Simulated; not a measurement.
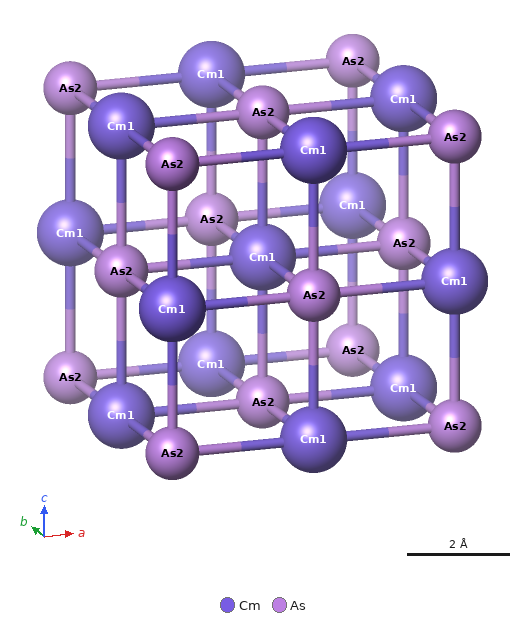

*The structure (ball-and-stick view of the cell 4 times as large as that of the calculation, set on its symmetry axes, seen slightly off an axis; atoms are numbered from 1 in the order of the input).*

# Single-point calculation of CmAs

- system: CmAs (Fm-3m, 2 atoms in the cell)
- method: DFT PBEsol, scalar-relativistic, plane waves, PAW, spin-polarised

It belongs to a series of runs on one base structure; here: volume × 1.040. Figures and captions count atoms from 1; the log counts them from 0 in places.

Output:
```
Cm: projections on atomic orbitals take those of the free atom [Xe 4f14 5d10] 5f7 6s2 6p6 6d1 7s2, of charge +0.00 (hamiltonian.pseudopotentials.projection_atoms); the dataset's partial waves leave at most 1.5e-4 of an orbital's norm unspanned inside its sphere
Engine: dft, aarch64-unknown-linux-gnu
Pseudopotentials: kind: paw
Pseudopotential: Cm, paw, valence charge 18, recommended cutoff 420 eV (normal), Cm.paw
Pseudopotential: As, paw, valence charge 15, recommended cutoff 420 eV (normal), As.paw
Functional definition: PBEsol
  exchange = pbesol_x
  correlation = pbesol_c
Crystal: 2 atoms, lattice volume = 51.288 Å³
Basis set: ecut = 420 eV, 965 PW (Γ), exchange–correlation on 60×60×60 points (8 copies of the dense FFT grid, shifted against one another)
Bands: 25, of which v1, the nominal top of the filled ones, is band 17 counted from 1 (16 counted from 0)
Symmetry: 48 space group operations
Space group: Fm-3m (ITA 225), of the structure as read, at distance tolerance 3.7e-5 Å
Magnetic group: BNS 225.116 (UNI 1618), of the structure as read, at distance tolerance 3.7e-5 Å
k-points: 47 of 1000
Non-local potential: Cm, projectors of the file, l = 0: 3, l = 1: 2, l = 2: 2, l = 3: 3
Non-local potential: As, projectors of the file, l = 0: 2, l = 1: 2, l = 2: 3, l = 3: 1
PAW form: soft (Blöchl's): semilocal exchange-correlation on the pseudo side does not see the compensation charge
PAW frozen core: Cm, regenerated for the run's functional, and the local potential with it (the file was generated under x = pbe(κ = 0.804, μ = 0.2195149727645171), c = pbe(β = 0.06672455060314922))
PAW frozen core: As, regenerated for the run's functional, and the local potential with it (the file was generated under x = pbe(κ = 0.804, μ = 0.2195149727645171), c = pbe(β = 0.06672455060314922))
PAW one-centre angular grid: Cm, 590 points (default); XC on 64 Gauss nodes
PAW one-centre angular grid: As, 590 points (default); XC on 64 Gauss nodes
Initial density: superposition of atomic densities (chi_scale 0.1, normalization cell, long waves kept (reshape's long-wave potential 0.00 eV rms))
Starting moments: Σ|m| = 7.34 μB on 1 of 2 sites
Initial wavefunctions: pseudopotential atomic-orbital guess
Functional: x = pbesol(κ = 0.804, μ = 0.12345679012345678), c = pbesol(β = 0.046)
SCF iter   1: F=—  HF=-20809.883636 eV  |F-HF|=—  |Δ(HF+E_count)|=         —  Δρ=2.51e-2 (↑2.51e-2 ↓2.20e-2)  dr2=1.50e0  dr2_m=1.80e-2  M=6.932 μB ∫|m|=7.083 μB  β_m=0.30  ethr=3.10e-3  ⟨swp⟩=5.8  Hψ=8670  notcnv=0
Mixer restart at iter 1: flushing history
preconditioner: auto → Kerker (q_TF=auto, 2.535 Å⁻¹)  [metal: Δε(μ)=0.044 eV  Ē_g=11.337 eV  σ=0.050 eV  W_gap=0.45  n_scr=14 (ndim 8)  ℏωp=23.8 eV  f_vac=0.000  D(μ)=0.40/eV (n_scr^D=0)]
spin=Collinear: Kerker preconditioning applied to the charge; magnetization (m = ρ↑ − ρ↓) channel mixes plain (no charge-response kernel on spin).
SCF iter   2: F=—  HF=-20809.657596 eV  |F-HF|=—  |Δ(HF+E_count)|=   2.26e-1  Δρ=1.67e-2 (↑1.67e-2 ↓1.62e-2)  dr2=6.93e-1  dr2_m=7.06e-3  M=6.936 μB ∫|m|=7.080 μB  β_m=0.54  ethr=3.10e-3  ⟨swp⟩=2.0  Hψ=3734  notcnv=0  defer=165
preconditioner: auto → none  [insulator: Δε(μ)=0.055 eV  Ē_g=11.320 eV  σ=0.050 eV  W_gap=0.55  n_scr=14 (ndim 8)  ℏωp=23.8 eV  f_vac=0.000  D(μ)=0.37/eV (n_scr^D=0)  ε∞_Penn≈5.4]
SCF iter   3: F=—  HF=-20809.453351 eV  |F-HF|=—  |Δ(HF+E_count)|=   2.04e-1  Δρ=3.92e-3 (↑3.69e-3 ↓3.92e-3)  dr2=1.92e-2  dr2_m=2.28e-4  M=6.966 μB ∫|m|=7.097 μB  β_m=0.64  ethr=2.10e-3  ⟨swp⟩=2.4  Hψ=3939  notcnv=0  defer=165
SCF iter   4: F=—  HF=-20809.456866 eV  |F-HF|=—  |Δ(HF+E_count)|=         —  Δρ=1.19e-3 (↑1.19e-3 ↓9.36e-4)  dr2=2.16e-3  dr2_m=1.48e-4  M=6.960 μB ∫|m|=7.111 μB  β_m=0.64  ethr=5.81e-5  ⟨swp⟩=2.5  Hψ=4638  notcnv=0  defer=164
Mixer restart at iter 4: flushing history
SCF iter   5: F=—  HF=-20809.458498 eV  |F-HF|=—  |Δ(HF+E_count)|=   1.63e-3  Δρ=1.24e-3 (↑9.25e-4 ↓1.24e-3)  dr2=3.13e-3  dr2_m=1.96e-5  M=6.963 μB ∫|m|=7.118 μB  β_m=0.57  ethr=6.54e-6  ⟨swp⟩=2.0  Hψ=4562  notcnv=0  defer=166
SCF iter   6: F=—  HF=-20809.460861 eV  |F-HF|=—  |Δ(HF+E_count)|=   2.36e-3  Δρ=6.53e-4 (↑3.38e-4 ↓6.53e-4)  dr2=1.18e-4  dr2_m=8.71e-5  M=6.964 μB ∫|m|=7.121 μB  β_m=0.74  ethr=6.54e-6  ⟨swp⟩=2.0  Hψ=3767  notcnv=0  defer=164
SCF iter   7: F=—  HF=-20809.462657 eV  |F-HF|=—  |Δ(HF+E_count)|=   1.80e-3  Δρ=2.66e-4 (↑1.65e-4 ↓2.66e-4)  dr2=6.43e-5  dr2_m=5.14e-6  M=6.965 μB ∫|m|=7.129 μB  β_m=0.74  ethr=3.58e-7  ⟨swp⟩=2.1  Hψ=3672  notcnv=0  defer=165
SCF iter   8: F=—  HF=-20809.462774 eV  |F-HF|=—  |Δ(HF+E_count)|=   1.17e-4  Δρ=1.21e-4 (↑1.21e-4 ↓5.20e-5)  dr2=4.14e-6  dr2_m=2.96e-6  M=6.965 μB ∫|m|=7.131 μB  β_m=0.83  ethr=1.95e-7  ⟨swp⟩=2.0  Hψ=3916  notcnv=0  defer=165
SCF iter   9: F=—  HF=-20809.462784 eV  |F-HF|=—  |Δ(HF+E_count)|=   1.04e-5  Δρ=3.51e-5 (↑1.35e-5 ↓3.51e-5)  dr2=8.42e-7  dr2_m=1.65e-7  M=6.965 μB ∫|m|=7.131 μB  β_m=0.69  ethr=1.26e-8  ⟨swp⟩=2.0  Hψ=3838  notcnv=0  defer=165
SCF iter  10: F=—  HF=-20809.462786 eV  |F-HF|=—  |Δ(HF+E_count)|=   1.17e-6  Δρ=1.14e-5 (↑3.34e-6 ↓1.14e-5)  dr2=8.24e-8  dr2_m=1.44e-8  M=6.965 μB ∫|m|=7.131 μB  β_m=0.84  ethr=2.55e-9  ⟨swp⟩=2.0  Hψ=3878  notcnv=0  defer=165
SCF iter  11: F=-20809.462786 eV  HF=-20809.462786 eV  |F-HF|=2.55e-11  |Δ(HF+E_count)|=   3.75e-7  Δρ=7.43e-7 (↑7.43e-7 ↓7.10e-7)  dr2=5.82e-10  dr2_m=1.29e-10  M=6.965 μB ∫|m|=7.131 μB  ethr=2.50e-10  ⟨swp⟩=10.1  Hψ=14652  notcnv=0
SCF 1 converged in 11 iterations: F = -20809.462786 eV  dr2 = 5.82e-10
  greatest PAW one-centre occupation: 0.999 electrons in one spin orbital (limit 2), on the As atom at site 1 (counted from 0), in its partial waves of l = 2
```

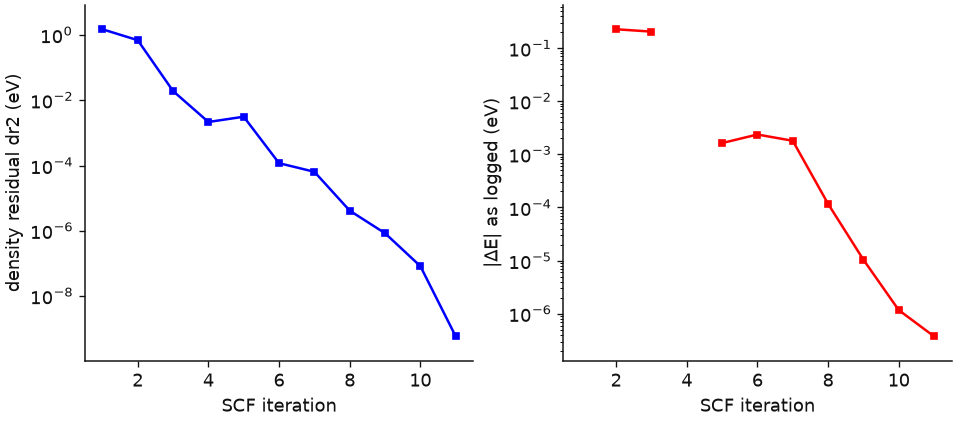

*Convergence of the self-consistent field: density residual dr2 and size of the energy change against the SCF iteration.*

The residual falls almost steadily, with no more than small rises.

```
SCF converged after 11 iterations
Magnetization: 6.9648 μB (19.9824 up, 13.0176 down)
Absolute magnetization: 7.1279 μB (∫|ρ↑−ρ↓|, with the PAW one-centre terms)
Spin contamination: 0.0387 ħ² per cell (⟨S²⟩ above its minimum at these occupations)
Per-site moments (μB) at R_I (Å): [(6.689009124519319, 1.2164262523875), (-0.07785473541689507, 1.2164262523875)]
Free energy (F): -20809.462786 eV
Harris-Foulkes:  -20809.462786 eV  (|F-HF|=2.55e-11)
Internal energy: -20809.462391 eV  (E = F + TS)
E sigma→0 (E₀):  -20809.462588 eV
Entropy (-TS):   -0.000395 eV (-0.198 meV/atom)
Fermi energy:    12.996152 eV
--- Per-component energies (eV) ---
  E_band       = -191.142403
  E_kinetic    = 461.477243
  E_local      = -3437.523858  (includes V_loc(G=0)·N_el)
  E_nonlocal   = 115.109330
  E_hartree    = 1595.341197
  E_xc         = -254.475619
  E_vxc        = -272.309717  (∫ρ·V_xc dr)
  E_paw        = -15499.486338  (= ΣΔE_a)
  E_vpaw       = -248.579124  (= ΣTr[D̂ρ^β])
  E_aug_tail   = 0.000009  (compensation charges beyond the density's cutoff)
  E_ewald      = -3791.122422
  E_core_change = 1.218067  (= ΣΔE_core)
  E_smearing   = -0.000395  (= −TS)
  E_closure    = -0.000000  (closes the sum)
  Σ components = -20809.462786   (vs F -20809.462786, Δ=0.00e0)
--- Forces (eV/Å), atoms counted from 1 ---
  atom   1  Cm     0.00000000    -0.00000000    -0.00000000
  atom   2  As    -0.00000000     0.00000000     0.00000000
  max |Σ_I F_I| component: 5.76e-29 eV/Å
--- Stress (GPa, compression-positive) ---
       -2.688738       0.000000      -0.000000
        0.000000      -2.688738      -0.000000
       -0.000000       0.000000      -2.688738
  P = ⅓ Tr σ = -2.6887 GPa (-26.887 kbar)
--- Band table (eV; the first three rows and the last of 94) ---
  k-point 0 ↑: bands = ["-38.6569", "-21.6001", "-21.6001", "-21.5857", "-21.5857", "-21.5857", "-8.4907", "-8.4907", "-8.4907", "1.7733", "9.8026", "9.8026", "9.8026", "10.1159", "10.3439", "10.3439", "10.3439", "14.0152", "14.0152", "14.0152", "14.0969", "14.0969", "14.0969", "15.0601", "15.0601"]
  k-point 1 ↑: bands = ["-38.6564", "-21.6002", "-21.6002", "-21.5857", "-21.5857", "-21.5857", "-8.5251", "-8.4928", "-8.4928", "1.9110", "9.7419", "9.8178", "9.8178", "10.1242", "10.3233", "10.3233", "10.3447", "12.7752", "13.1896", "13.1896", "14.3185", "14.3185", "14.4629", "16.0421", "16.0421"]
  k-point 2 ↑: bands = ["-38.6550", "-21.6005", "-21.6005", "-21.5857", "-21.5855", "-21.5855", "-8.6130", "-8.4985", "-8.4985", "2.2909", "9.5214", "9.8667", "9.8667", "10.1466", "10.2751", "10.2751", "10.3466", "11.5056", "12.2312", "12.2312", "14.7012", "14.8345", "14.8345", "17.5702", "17.5702"]
  k-point 46 ↓: bands = ["-34.9833", "-21.6157", "-21.6146", "-21.6011", "-21.6006", "-21.6001", "-6.1056", "-6.0374", "-5.9855", "3.0867", "10.4983", "11.1087", "11.2784", "13.6169", "13.8163", "13.9674", "13.9922", "14.0643", "14.1250", "14.3163", "16.1451", "17.2262", "17.5734", "19.3969", "19.4510"]
--- Löwdin populations: 2 sites ---
  site symbol       q [e]    m [muB]
     0     Cm     17.7579     7.0983
     1     As     15.2084    -0.1418
  spilling = 0.001022 (of n_electrons = 33.000000)
```

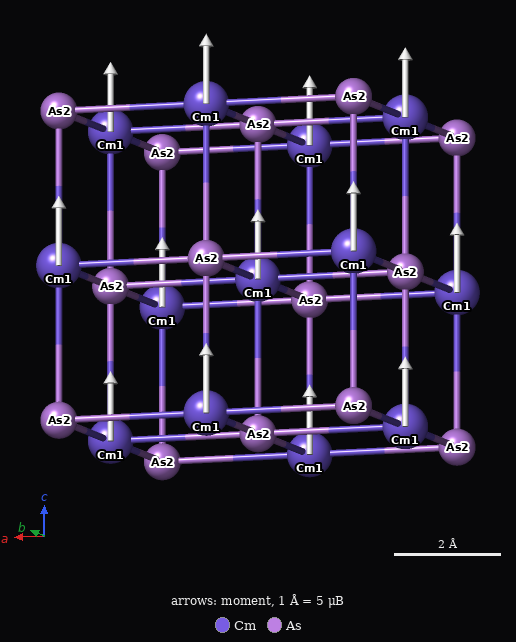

*Magnetic moments of the sites as white arrows (ball-and-stick view of the cell 4 times as large as that of the calculation, set on its symmetry axes, seen at an oblique angle; atoms are numbered from 1 in the order of the input); small moments hardly show. The run is collinear, so the axis drawn is arbitrary.*

Site moments: Cm1 (6.69 μB); As2 (−0.08 μB). They are counted near the atoms and needn't add up to the moment of the cell.

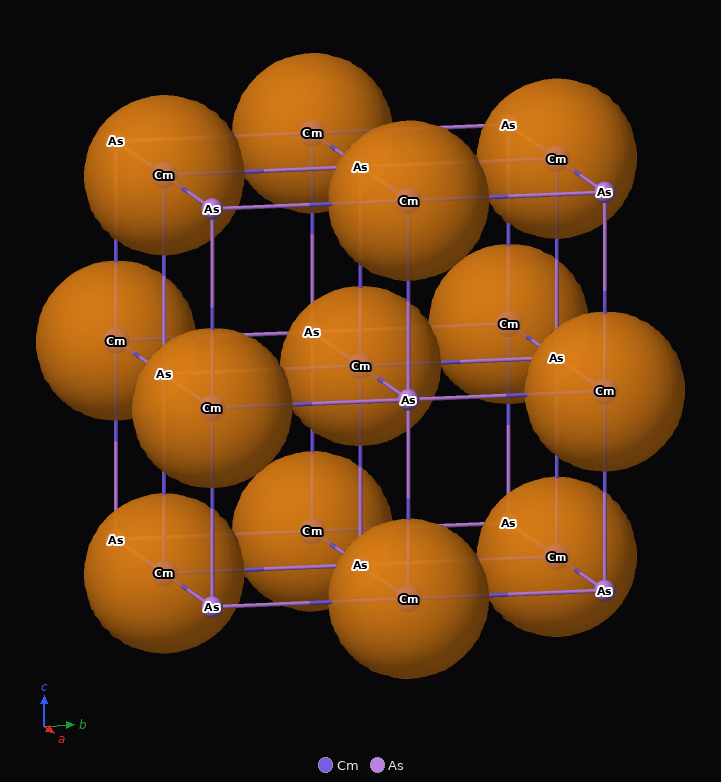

*Isosurfaces of the magnetisation density (up minus down) at +0.1 (orange) and −0.1 e/Å³ (purple), seen slightly off an axis. Sticks mark near contacts. The outline is the cell set on symmetry axes.*

The cell of the calculation (2 atoms) carries 7.0 μB net. Only one sign reaches the isovalue. In a PAW calculation such maps are meaningful between the atoms, not at the nuclei.

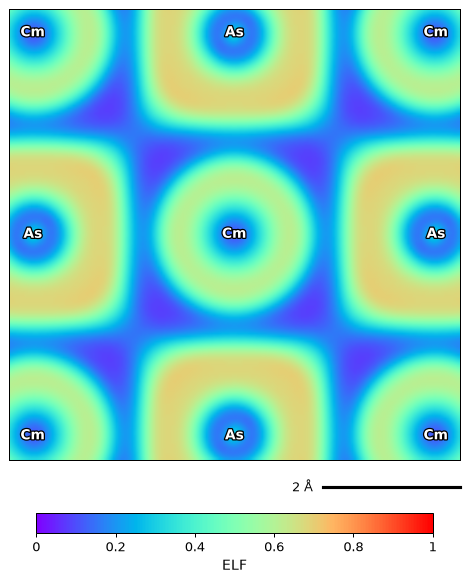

*Electron localisation function on the (100) plane of the conventional cell.*

The plane passes through Cm and As nuclei. Cm–As (2.95 Å): the ELF peaks at about 0.70 in the valence shell of As, 1.0 Å from its nucleus, and drops to about 0.20 between the two atoms (a polar contact without a shared pair, in a metal). The strong features right at Cm lie inside the PAW spheres (semicore, d or f shells) and say nothing about bonding.

The run was set up as follows.

The input:
```yaml
crystal:
  lattice:
    - [0.0, 2.948912127, 2.948912127]
    - [2.948912127, 0.0, 2.948912127]
    - [2.948912127, 2.948912127, 0.0]
  atoms:
    - { symbol: Cm, position: [0.5, 0.5, 0.5], spin: 7.34 }
    - { symbol: As, position: [0.0, 0.0, 0.0] }
basis:
  ecutwfc: 420
  ecutrho_ratio: 4
kpoints:
  mp_grid: { grid: [10, 10, 10] }
hamiltonian:
  xc: pbesol
scf:
  occupations: { method: gaussian, width: 0.05 }
output:
  forces: true
  stress: true
  eigenvalues: true
  populations: true
  write_density: true
  write_potential: true
  elf: true
  volumetric_format: npy
magnetization:
  spin_polarized: true
```

Launched with:
```bash
dft run input.yaml --threads 4 --pin off --max-ram 4096MiB --backend cpu --events-out ev --progress --plain --runs-dir out
```

Results in brief:

- outcome: converged
- space group (tolerance 0.01 Å): Fm-3m (225)
- electrons treated: 33
- free energy: −20809.4628 eV
- Fermi energy: 12.996 eV
- gap on the k-point mesh: none (metallic)
- net moment of the cell: 6.96 μB
- integrated absolute moment: 7.13 μB
- pressure: −2.69 GPa
- largest force (length of the vector): under 0.001 eV/Å
- hardware: 4 threads of an Arm (aarch64) CPU, shared host
- wall time: 3.7 s (CPU time 13 s)
- peak memory: 0.47 GiB

Notes:

The electronic state found may not be the lowest one. Spin–orbit coupling is left out, which matters for Cm.
